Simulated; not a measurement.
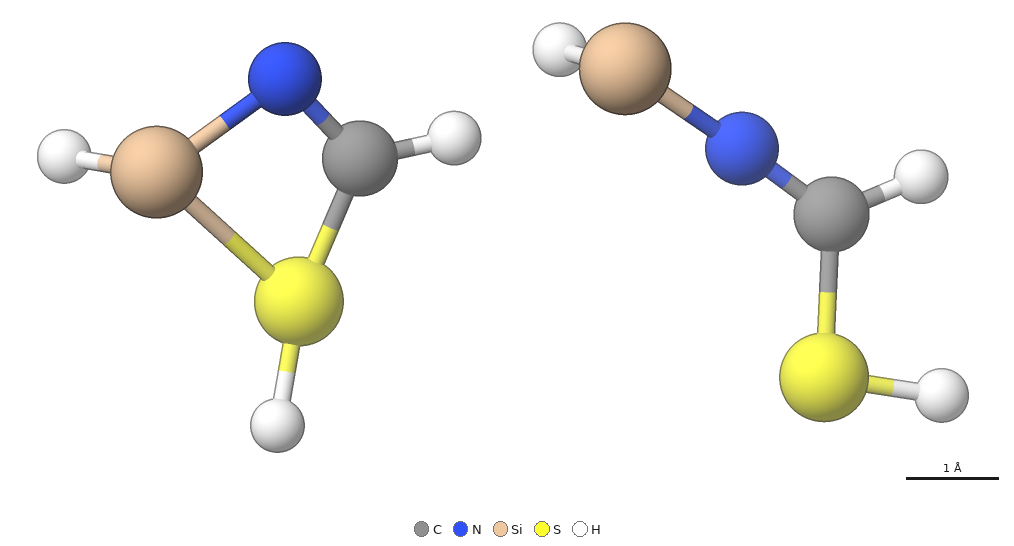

Two geometries of CH3NSSi, drawn at one scale. One is the start of a relaxation, the other its converged end. A ball-and-stick model, seen from a free direction.

These are results of an electronic-structure code, RKS B3LYP-D4/def2-SVP, not measurements. (no spin polarisation; force threshold 0.02 eV/Å; at most 50 steps)

Which one is relaxed?

Answer. The right one is the relaxed one. The run was meant to prepare an end point of a later path (hydrogen shift) calculation, from a guessed geometry; whether the relaxed structure still is that end point isn't judged here. Over 29 accepted moves (31 points after the start) the energy falls by 3.317 eV. Largest force component: 5.1 eV/Å at the start, 0.0072 eV/Å at the end. The line search rejected the trial steps at points 25, 27 of the run, counted from 0. The atom that moves furthest after the best rigid fit is an H atom (1.77 Å). By element the largest moves are H 1.77 Å, Si 1.25 Å, N 0.96 Å, S 0.88 Å, C 0.73 Å. Near-neighbour distances that change, for instance: S–Si 2.266 → 4.131 Å, C–Si 2.308 → 2.930 Å, H–Si 1.446 → 1.536 Å, C–S 1.721 → 1.783 Å. Bonds break: S–Si (2.27 → 4.13 Å). Bond angles that change, for instance: C–N–Si 98.2° → 169.9°, C–S–H 162.4° → 95.9°, N–Si–H 116.8° → 94.2°.

Cost: the B3LYP-D4/def2-SVP relaxation behind this (7 atoms in its input) needed 2.1 min (wall time) on one thread of Intel Xeon Platinum 8259CL (Skylake/Cascade Lake), with a peak memory of 0.17 GiB. The command was `dft run input.yaml --threads 1 --pin off --max-ram 2048MiB --backend cpu --events-out ev --progress --plain --runs-dir out`. The host was shared, so the time is rough. The program was a development build.
